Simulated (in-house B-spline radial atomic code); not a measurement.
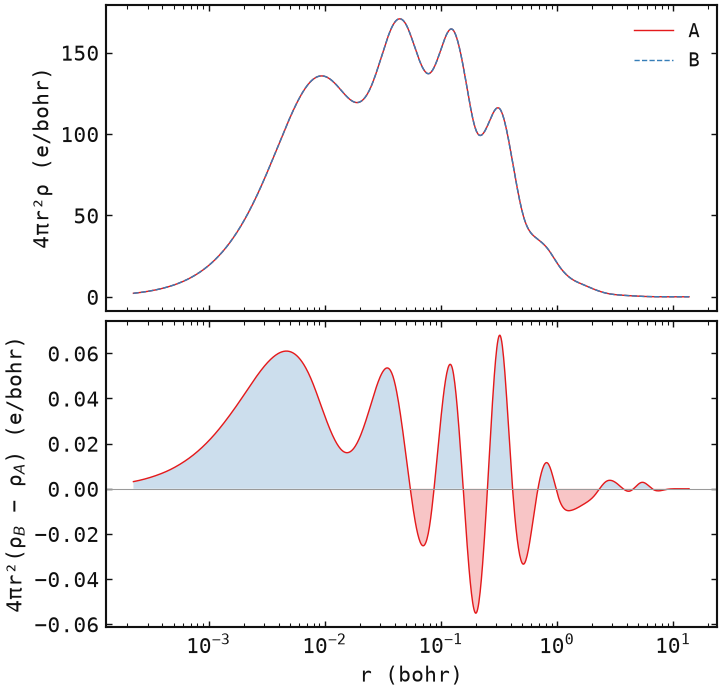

The actinium ion Ac⁺ in [Rn] 7s2 was computed by two methods: BP86; PBEsol. Both runs are Dirac and spherical. Computed with an in-house B-spline radial code.

The plot shows both radial densities and the radial density of run B less that of run A; on the logarithmic r axis, areas aren't charges.

A is PBEsol and B is BP86.

> How do the two densities differ?

B holds 0.020 electrons more than A where the difference is positive (most at r = 0.32 bohr) and as many fewer where it is negative (most at r = 0.20 bohr), out of 88 electrons.

Timing: two timed runs behind this needed 4.6 s of wall time each, on one thread (processor not recorded).
